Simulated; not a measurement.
# Lu6Ta: what a guessed cell relaxes into

The task: take a trial cell of Lu6Ta to zero force and stress.

Program: an electronic-structure code. Level of theory: DFT PBE, scalar-relativistic, plane waves, PAW. These are calculated values, not measurements.

## (1) The structure to begin with

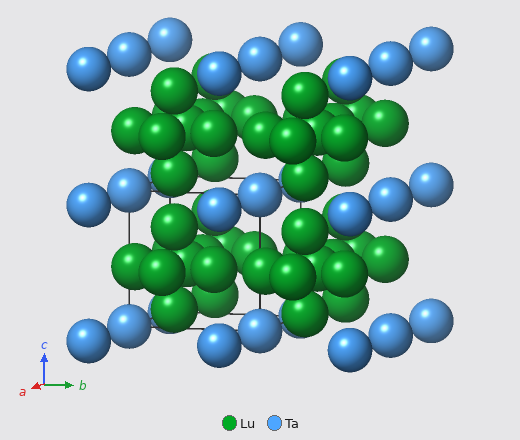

Start, viewed slightly off an axis; lutetium green, tantalum blue. 2×2×2 cells are drawn. Atoms on the faces are drawn again on the opposite ones.

Structure file:

```cif
data_structure
_symmetry_space_group_name_H-M 'P 1'
_symmetry_Int_Tables_number 1
_cell_length_a 5.2756
_cell_length_b 5.2756
_cell_length_c 5.2756
_cell_angle_alpha 90.000
_cell_angle_beta 90.000
_cell_angle_gamma 90.000
_cell_volume 146.83
loop_
_atom_site_label
_atom_site_type_symbol
_atom_site_fract_x
_atom_site_fract_y
_atom_site_fract_z
_atom_site_occupancy
Lu1 Lu 0.19750 0.50000 0.50000 1
Lu2 Lu 0.50000 0.19750 0.50000 1
Lu3 Lu 0.80250 0.50000 0.50000 1
Lu4 Lu 0.50000 0.80250 0.50000 1
Lu5 Lu 0.50000 0.50000 0.19750 1
Lu6 Lu 0.50000 0.50000 0.80250 1
Ta1 Ta 0.00000 0.00000 0.00000 1
```

A structure generator made this guess: species swapped into a database cell of LaB6 (Pm-3m, No. 221), with Ta on the La sites and Lu on the B sites. The dimensions are guesses.

## (2) The guess as it stands, on a coarse mesh

The input, input.yaml:

```yaml
crystal:
  lattice:
    - [5.27555053, 0.0, 0.0]
    - [0.0, 5.27555053, 0.0]
    - [0.0, 0.0, 5.27555053]
  atoms:
    - { symbol: Lu, position: [0.19750001, 0.5, 0.5] }
    - { symbol: Lu, position: [0.5, 0.19750001, 0.5] }
    - { symbol: Lu, position: [0.80249999, 0.5, 0.5] }
    - { symbol: Lu, position: [0.5, 0.80249999, 0.5] }
    - { symbol: Lu, position: [0.5, 0.5, 0.19750001] }
    - { symbol: Lu, position: [0.5, 0.5, 0.80249999] }
    - { symbol: Ta, position: [0.0, 0.0, 0.0] }
basis:
  ecutwfc: 420
kpoints:
  mp_grid: { grid: [4, 4, 4] }
hamiltonian:
  xc: pbe
scf:
  occupations: { method: gaussian, width: 0.1 }
  lower_state_search: "off"
output:
  forces: true
  stress: true
  eigenvalues: true
```

Run with:

```
> dft run input.yaml --threads 1 --pin off --max-ram 2560MiB --backend cpu --events-out ev --progress --plain --runs-dir out
```

The program printed, shortened:

```text
[...]
SCF converged after 11 iterations
Free energy (F): -98283.060602 eV
[...]
E sigma→0 (E₀):  -98283.033047 eV
Entropy (-TS):   -0.055110 eV (-7.873 meV/atom)
Fermi energy:    18.263464 eV
[...]
--- Forces (eV/Å), atoms counted from 1 ---
  atom   1  Lu    -8.12737522     0.00000000     0.00000000
  atom   2  Lu    -0.00000000    -8.12737522     0.00000000
  atom   3  Lu     8.12737522    -0.00000000     0.00000000
  atom   4  Lu     0.00000000     8.12737522     0.00000000
  atom   5  Lu     0.00000000     0.00000000    -8.12737522
  atom   6  Lu    -0.00000000     0.00000000     8.12737522
  atom   7  Ta    -0.00000000     0.00000000     0.00000000
[...]
--- Stress (GPa, compression-positive) ---
       74.802066       0.000000       0.000000
       -0.000000      74.802066       0.000000
        0.000000      -0.000000      74.802066
  P = ⅓ Tr σ = 74.8021 GPa (748.021 kbar)
--- Band table (eV; the first three rows and the last of 10) ---
[...]
```

It took 63 s on 1 thread of Intel Xeon at 2.50GHz (Skylake/Cascade Lake), shared host; peak memory 0.5 GiB.

The probe gives pressure 74.8 GPa, largest force 8.13 eV/Å, gap on this mesh none (metal). A cheap, loose relaxation comes first.

## (3) A loose first relaxation

Changes to input.yaml since step 2:

```diff
@@ -26 +26,6 @@
   eigenvalues: true
+relax:
+  adjacent_minimum: "off"
+  f_tol: 0.04
+  max_steps: 70
+  cell: { stress_tol: 0.4 }
```

Run with:

```
> dft run input.yaml --threads 1 --pin off --max-ram 2560MiB --backend cpu --events-out ev --progress --plain --runs-dir out
```

The program printed:

```text
Warning: RAYON_NUM_THREADS=1 ignored (pool sized by the plan → 1); use --threads N
Engine: dft, x86_64-unknown-linux-gnu
Pseudopotentials: kind: paw
Pseudopotential: Lu, paw, valence charge 25, recommended cutoff 420 eV (normal), Lu.paw
Pseudopotential: Ta, paw, valence charge 13, recommended cutoff 420 eV (normal), Ta.paw
Functional definition: PBE
  parameter kappa = 0.804
  parameter beta = 0.06672455060314922
  exchange = pbe_x(kappa = kappa, mu = beta*pi^2/3)
  correlation = pbe_c(beta = beta)
Crystal: 7 atoms, lattice volume = 146.826 Å³
Basis set: ecut = 420 eV, 2897 PW (Γ), exchange–correlation on 72×72×72 points (8 copies of the dense FFT grid, shifted against one another)
Bands: 98, of which v1, the nominal top of the filled ones, is band 82 counted from 1 (81 counted from 0)
Symmetry: 48 space group operations
Space group: Pm-3m (ITA 221), of the structure as read, at distance tolerance 5.3e-5 Å
k-points: 10 of 64
Non-local potential: Lu, projectors of the file, l = 0: 3, l = 1: 2, l = 2: 2, l = 3: 3
Non-local potential: Ta, projectors of the file, l = 0: 3, l = 1: 2, l = 2: 2, l = 3: 1
PAW form: soft (Blöchl's): semilocal exchange-correlation on the pseudo side does not see the compensation charge
PAW one-centre angular grid: Lu, 590 points (default); XC on 64 Gauss nodes
PAW one-centre angular grid: Ta, 590 points (default); XC on 64 Gauss nodes
Initial density: superposition of atomic densities (neutral atoms: chi_scale 0, normalization atom), corrected by the library's trained network
Initial wavefunctions: pseudopotential atomic-orbital guess
Functional: x = pbe(κ = 0.804, μ = 0.2195149727645171), c = pbe(β = 0.06672455060314922)
SCF iter   1: F=—  HF=-98289.623584 eV  |F-HF|=—  |Δ(HF+E_count)|=         —  Δρ=1.19e-1  dr2=8.23e1  ethr=1.77e-3  ⟨swp⟩=20.0  Hψ=9184  notcnv=0  defer=2
preconditioner: auto → LDOS  [metal: Δε(μ)=0.015 eV  Ē_g=13.098 eV  σ=0.100 eV  W_gap=0.09  n_scr=56 (ndim 8)  ℏωp=37.4 eV  f_vac=0.028  D(μ)=10.55/eV (n_scr^D=122)  β→1.0]
SCF iter   2: F=—  HF=-98284.376245 eV  |F-HF|=—  |Δ(HF+E_count)|=    5.25e0  Δρ=8.24e-2  dr2=5.56e0  ethr=1.77e-3  ⟨swp⟩=8.6  Hψ=3907  notcnv=0  defer=83
SCF iter   3: F=—  HF=-98283.506490 eV  |F-HF|=—  |Δ(HF+E_count)|=   8.70e-1  Δρ=2.99e-2  dr2=1.79e0  ethr=1.77e-3  ⟨swp⟩=6.6  Hψ=3151  notcnv=0  defer=81
SCF iter   4: F=—  HF=-98283.394305 eV  |F-HF|=—  |Δ(HF+E_count)|=   1.12e-1  Δρ=2.15e-2  dr2=5.21e-1  ethr=1.10e-3  ⟨swp⟩=6.8  Hψ=3218  notcnv=0  defer=81
SCF iter   5: F=—  HF=-98283.135849 eV  |F-HF|=—  |Δ(HF+E_count)|=   2.58e-1  Δρ=1.15e-2  dr2=1.51e-1  ethr=3.20e-4  ⟨swp⟩=5.5  Hψ=2814  notcnv=0  defer=83
SCF iter   6: F=—  HF=-98283.059201 eV  |F-HF|=—  |Δ(HF+E_count)|=   7.66e-2  Δρ=2.03e-3  dr2=5.51e-3  ethr=9.29e-5  ⟨swp⟩=5.0  Hψ=3387  notcnv=0  defer=79
SCF iter   7: F=—  HF=-98283.060705 eV  |F-HF|=—  |Δ(HF+E_count)|=   1.50e-3  Δρ=5.39e-4  dr2=3.38e-4  ethr=3.38e-6  ⟨swp⟩=5.8  Hψ=3591  notcnv=0  defer=79
SCF iter   8: F=—  HF=-98283.060946 eV  |F-HF|=—  |Δ(HF+E_count)|=   2.40e-4  Δρ=1.35e-4  dr2=1.57e-5  ethr=2.07e-7  ⟨swp⟩=7.2  Hψ=4312  notcnv=0  defer=79
SCF iter   9: F=—  HF=-98283.060602 eV  |F-HF|=—  |Δ(HF+E_count)|=   3.43e-4  Δρ=3.23e-5  dr2=7.68e-7  ethr=9.64e-9  ⟨swp⟩=8.8  Hψ=5051  notcnv=0  defer=79
SCF iter  10: F=-98283.060602 eV  HF=-98283.060602 eV  |F-HF|=3.34e-8  |Δ(HF+E_count)|=   2.69e-7  Δρ=6.82e-6  dr2=5.74e-8  ethr=6.13e-11  ⟨swp⟩=107.5  Hψ=35867  notcnv=0
SCF 1 converged in 10 iterations: F = -98283.060602 eV  dr2 = 5.74e-8
relax step   1: F+E_penalty+E_count = -98283.06060214 eV  Δ(F+E_penalty+E_count) = +0.000e0 eV  max|allowed force component| = 8.127e0 eV/Å  Δτ_max = 0.0000 Å  P = +74.802 GPa  Ω = 146.826 Å³  (10 SCF iters, dr2 threshold 1.00e-7 eV, accepted)
[... from here on, the SCF cycles and remarks between the steps are left out ...]
relax step   2: F+E_penalty+E_count = -98292.42385012 eV  Δ(F+E_penalty+E_count) = -9.363e0 eV  max|allowed force component| = 1.787e0 eV/Å  Δτ_max = 0.0415 Å  P = +43.706 GPa  Ω = 169.805 Å³  energy of the carried Pulay correction = -3.796e-2 eV  (10 SCF iters, dr2 threshold 7.00e-7 eV, accepted)
relax step   3: F+E_penalty+E_count = -98297.75668142 eV  Δ(F+E_penalty+E_count) = -5.333e0 eV  max|allowed force component| = 1.458e0 eV/Å  Δτ_max = 0.0059 Å  P = +26.720 GPa  Ω = 194.583 Å³  energy of the carried Pulay correction = -7.322e-2 eV  (11 SCF iters, dr2 threshold 7.00e-7 eV, accepted)
relax step   4: F+E_penalty+E_count = -98301.36288010 eV  Δ(F+E_penalty+E_count) = -3.606e0 eV  max|allowed force component| = 1.991e-1 eV/Å  Δτ_max = 0.0141 Å  P = +16.128 GPa  Ω = 221.653 Å³  energy of the carried Pulay correction = -1.064e-1 eV  (11 SCF iters, dr2 threshold 7.00e-7 eV, accepted)
relax step   5: F+E_penalty+E_count = -98303.41061222 eV  Δ(F+E_penalty+E_count) = -2.048e0 eV  max|allowed force component| = 6.513e-1 eV/Å  Δτ_max = 0.0074 Å  P = +6.742 GPa  Ω = 251.130 Å³  energy of the carried Pulay correction = -1.376e-1 eV  (10 SCF iters, dr2 threshold 7.00e-7 eV, accepted)
relax step   6: F+E_penalty+E_count = -98303.81434581 eV  Δ(F+E_penalty+E_count) = -4.037e-1 eV  max|allowed force component| = 8.034e-1 eV/Å  Δτ_max = 0.0026 Å  P = -1.866 GPa  Ω = 277.172 Å³  energy of the carried Pulay correction = -1.617e-1 eV  (11 SCF iters, dr2 threshold 7.00e-7 eV, accepted)
relax step   7: F+E_penalty+E_count = -98303.87780699 eV  Δ(F+E_penalty+E_count) = -6.346e-2 eV  max|allowed force component| = 3.364e-1 eV/Å  Δτ_max = 0.0073 Å  P = +0.263 GPa  Ω = 271.555 Å³  energy of the carried Pulay correction = -1.568e-1 eV  (8 SCF iters, dr2 threshold 7.00e-7 eV, accepted)
relax step   8: F+E_penalty+E_count = -98303.88614871 eV  Δ(F+E_penalty+E_count) = -8.342e-3 eV  max|allowed force component| = 1.577e-2 eV/Å  Δτ_max = 0.0065 Å  P = +0.039 GPa  Ω = 272.576 Å³  energy of the carried Pulay correction = -1.577e-1 eV  (6 SCF iters, dr2 threshold 7.00e-7 eV, accepted)
relax step   9: F+E_penalty+E_count = -98304.90616025 eV  Δ(F+E_penalty+E_count) = -1.020e0 eV  max|allowed force component| = 3.597e-2 eV/Å  Δτ_max = 0.0000 Å  P = +6.478 GPa  Ω = 272.576 Å³  stress off target by 6.48e0 GPa  SCF on the basis re-selected at this cell (its energy is not comparable with the rows above)  (9 SCF iters)
relax step  10: F+E_penalty+E_count = -98305.55321322 eV  Δ(F+E_penalty+E_count) = -6.471e-1 eV  max|allowed force component| = 1.029e-1 eV/Å  Δτ_max = 0.0073 Å  P = +4.520 GPa  Ω = 291.549 Å³  energy of the carried Pulay correction = -4.120e-3 eV  (10 SCF iters, dr2 threshold 7.00e-7 eV, accepted)
relax step  11: F+E_penalty+E_count = -98306.26730350 eV  Δ(F+E_penalty+E_count) = -7.141e-1 eV  max|allowed force component| = 1.835e-1 eV/Å  Δτ_max = 0.0166 Å  P = +2.157 GPa  Ω = 326.804 Å³  energy of the carried Pulay correction = -1.327e-2 eV  (15 SCF iters, dr2 threshold 7.00e-7 eV, accepted)
relax step  12: F+E_penalty+E_count = -98306.65299702 eV  Δ(F+E_penalty+E_count) = -3.857e-1 eV  max|allowed force component| = 1.971e-1 eV/Å  Δτ_max = 0.0219 Å  P = +0.987 GPa  Ω = 364.795 Å³  energy of the carried Pulay correction = -2.520e-2 eV  (18 SCF iters, dr2 threshold 7.00e-7 eV, accepted)
relax step  13: F+E_penalty+E_count = -98306.80858249 eV  Δ(F+E_penalty+E_count) = -1.556e-1 eV  max|allowed force component| = 4.681e-2 eV/Å  Δτ_max = 0.0342 Å  P = +0.187 GPa  Ω = 406.706 Å³  energy of the carried Pulay correction = -3.814e-2 eV  (17 SCF iters, dr2 threshold 7.00e-7 eV, accepted)
relax step  14: F+E_penalty+E_count = -98306.80958075 eV  Δ(F+E_penalty+E_count) = -9.983e-4 eV  max|allowed force component| = 4.011e-2 eV/Å  Δτ_max = 0.0017 Å  P = -0.058 GPa  Ω = 415.441 Å³  energy of the carried Pulay correction = -4.056e-2 eV  (9 SCF iters, dr2 threshold 1.37e-7 eV, accepted)
relax step  15: F+E_penalty+E_count = -98306.81013453 eV  Δ(F+E_penalty+E_count) = -5.538e-4 eV  max|allowed force component| = 1.435e-2 eV/Å  Δτ_max = 0.0019 Å  P = +0.004 GPa  Ω = 414.667 Å³  energy of the carried Pulay correction = -4.035e-2 eV  (7 SCF iters, dr2 threshold 1.01e-7 eV, accepted)
relax step  16: F+E_penalty+E_count = -98306.88316986 eV  Δ(F+E_penalty+E_count) = -7.304e-2 eV  max|allowed force component| = 9.687e-3 eV/Å  Δτ_max = 0.0000 Å  P = +0.268 GPa  Ω = 414.667 Å³  stress off target by 2.68e-1 GPa  SCF on the basis re-selected at this cell (its energy is not comparable with the rows above)  (9 SCF iters)
basis re-selected at this cell: Δ(F+E_penalty+E_count) = -7.304e-2 eV, ΔP = +0.265 GPa vs the last step (what re-selecting the basis moved, of the pressure what is left beyond the Pulay correction that the steps carried, after the strain that the cell walked since its last selection, with what the two solves' SCF thresholds leave and, on support functions, any second-order correction that the steps lacked; it is no measure of the basis error at this ecutwfc). The dense FFT grid was sized anew with the basis: this SCF ran on 50×50×50 points, the steps before it on 45×45×45, so part of this shift can come from that change (see relax.cell in the input reference). This SCF's stress stands 2.68e-1 GPa from its target on what of the cell is left free (relax.cell.stress_tol is 4.00e-1 GPa) and its largest allowed force component is 9.69e-3 eV/Å (relax.f_tol is 4.00e-2 eV/Å): within both
SCF converged after 9 iterations
Free energy (F): -98306.883170 eV
Harris-Foulkes:  -98306.883170 eV  (|F-HF|=5.53e-10)
Internal energy: -98306.720903 eV  (E = F + TS)
E sigma→0 (E₀):  -98306.802036 eV
Entropy (-TS):   -0.162267 eV (-23.181 meV/atom)
Fermi energy:    4.962860 eV
--- Per-component energies (eV) ---
  E_band       = -1693.058615
  E_kinetic    = 2859.159159
  E_local      = -63398.752064  (includes V_loc(G=0)·N_el)
  E_nonlocal   = 3486.839055
  E_hartree    = 27547.260418
  E_xc         = -1507.706409
  E_vxc        = -1727.221890  (∫ρ·V_xc dr)
  E_paw        = -52646.921236  (= ΣΔE_a)
  E_vpaw       = 1992.389647  (= ΣTr[D̂ρ^β])
  E_aug_tail   = 0.000353  (compensation charges beyond the density's cutoff)
  E_ewald      = -14646.600177
  E_smearing   = -0.162267  (= −TS)
  E_closure    = 0.000000  (closes the sum)
  Σ components = -98306.883170   (vs F -98306.883170, Δ=0.00e0)
--- Forces (eV/Å), atoms counted from 1 ---
  atom   1  Lu    -0.00968702    -0.00000000    -0.00000000
  atom   2  Lu     0.00000000    -0.00968702     0.00000000
  atom   3  Lu     0.00968702     0.00000000     0.00000000
  atom   4  Lu    -0.00000000     0.00968702    -0.00000000
  atom   5  Lu     0.00000000    -0.00000000    -0.00968702
  atom   6  Lu    -0.00000000     0.00000000     0.00968702
  atom   7  Ta    -0.00000000     0.00000000    -0.00000000
  max |Σ_I F_I| component: 3.47e-18 eV/Å
--- Stress (GPa, compression-positive) ---
        0.268356      -0.000000       0.000000
       -0.000000       0.268356      -0.000000
        0.000000      -0.000000       0.268356
  P = ⅓ Tr σ = 0.2684 GPa (2.684 kbar)
--- Band table (eV; the first three rows and the last of 10) ---
  k-point 0: bands = ["-64.4783", "-51.7321", "-51.6793", "-51.6793", "-51.6699", "-51.6699", "-51.6699", "-30.8788", "-30.8788", "-30.8788", "-22.9147", "-22.5692", "-22.5692", "-22.5692", "-22.5668", "-22.5668", "-22.5668", "-22.4049", "-22.4049", "-22.4049", "-22.4009", "-22.4009", "-22.2149", "-22.2149", "-22.2149", "-22.0374", "-22.0374", "-22.0374", "-0.5396", "-0.5128", "-0.5128", "-0.5084", "-0.5084", "-0.5084", "-0.5019", "-0.5019", "-0.5019", "-0.5002", "-0.4881", "-0.4881", "-0.4881", "-0.4881", "-0.4881", "-0.4881", "-0.4718", "-0.4718", "-0.4718", "-0.4673", "-0.4673", "-0.4673", "-0.4666", "-0.4666", "-0.4666", "-0.4528", "-0.4528", "-0.4404", "-0.4404", "-0.4404", "-0.4334", "-0.4334", "-0.4334", "-0.4213", "-0.4174", "-0.4174", "-0.4063", "-0.4063", "-0.4063", "-0.3839", "-0.3839", "-0.3839", "0.3242", "2.9605", "3.6839", "3.6839", "3.6839", "3.7016", "3.7016", "4.3191", "4.8380", "4.8380", "4.8380", "5.1179", "5.1179", "5.1179", "5.2007", "5.2007", "5.2388", "5.3845", "5.3845", "5.3845", "5.8436", "5.8436", "6.1016", "6.1016", "6.1016", "6.7524", "6.7524", "6.7524"]
[... 3 lines left out ...]
--- Relaxed structure (14 steps of the walk, 14 accepted, 2 SCFs on fresh bases) ---
  F+E_penalty+E_count = -98306.88316986 eV   max|allowed force component| = 9.687e-3 eV/Å   (the final SCF, on the basis selected at the relaxed cell)
  cell:  # Å, volume = 414.6671 Å³
    - [7.457041037202066, 3.97022433327327e-33, 7.174089042842454e-33]
    - [7.74986184913322e-33, 7.457041037202066, -1.2839532962581571e-33]
    - [7.174089042842454e-33, -1.2839532962581571e-33, 7.457041037202066]
  atoms:
    - { symbol: Lu, position: [0.20336178626344212, 0.5, 0.5] }
    - { symbol: Lu, position: [0.5, 0.20336178626344206, 0.5] }
    - { symbol: Lu, position: [0.7966382137365576, 0.5, 0.5] }
    - { symbol: Lu, position: [0.5, 0.7966382137365576, 0.5] }
    - { symbol: Lu, position: [0.5, 0.5, 0.20336178626344212] }
    - { symbol: Lu, position: [0.5, 0.5, 0.7966382137365576] }
    - { symbol: Ta, position: [-2.818484683439426e-19, 5.8718430904995596e-21, -1.4092423417196885e-19] }
```

Run time: 11 min. Hardware: 1 thread of Intel Xeon at 2.50GHz (Skylake/Cascade Lake), shared host; peak memory 0.8 GiB.

Relaxation path:

```csv
step,E - E(step 1) (eV/cell),largest force component (eV/Å),pressure (GPa),volume (Å³)
1,0.0000,8.1273,74.80,146.83
2,-9.3632,1.7866,43.71,169.80
3,-14.6961,1.4577,26.72,194.58
4,-18.3023,0.1991,16.13,221.65
5,-20.3500,0.6513,6.74,251.13
6,-20.7537,0.8034,-1.87,277.17
7,-20.8172,0.3364,0.26,271.55
8,-20.8255,0.0158,0.04,272.58
9,-21.8456,0.0360,6.48,272.58
10,-22.4926,0.1029,4.52,291.55
11,-23.2067,0.1835,2.16,326.80
12,-23.5924,0.1971,0.99,364.79
13,-23.7480,0.0468,0.19,406.71
14,-23.7490,0.0401,-0.06,415.44
15,-23.7495,0.0144,0.00,414.67
16,-23.8226,0.0097,0.27,414.67
```

Step 1 is the start. Steps 9, 16 each repeat the geometry before them on a plane-wave basis chosen anew, so the energy can jump there without any move.

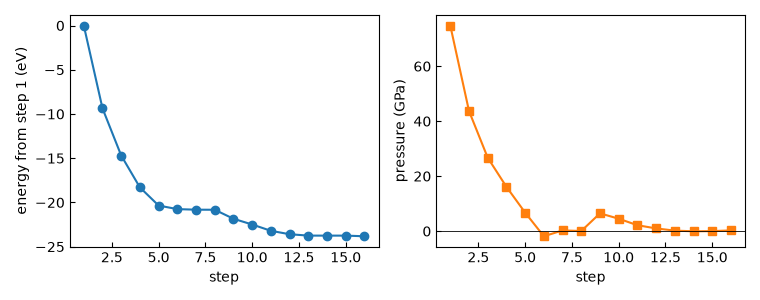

Energy and pressure along the relaxation.

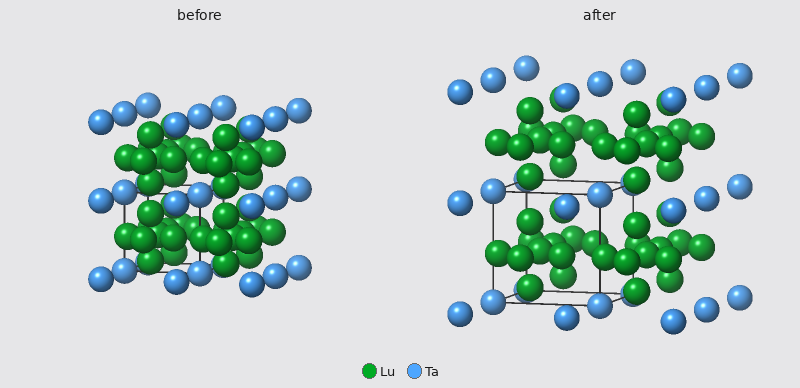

Before and after, at one scale.

|  | before | after | change |
| --- | --- | --- | --- |
| a (Å) | 5.276 | 7.457 | +41.4 % |
| b (Å) | 5.276 | 7.457 | +41.4 % |
| c (Å) | 5.276 | 7.457 | +41.4 % |
| volume (Å³/atom) | 20.98 | 59.24 | +182.4 % |
| shortest distance (Å) | 2.084 | 3.033 | +45.5 % |
| space group (0.01 Å) | Pm-3m | Pm-3m | same |

Forces and stress were held to the start's 48 operations: a distortion of lower symmetry was not tested.

(Part 1 of 2 ends here.)
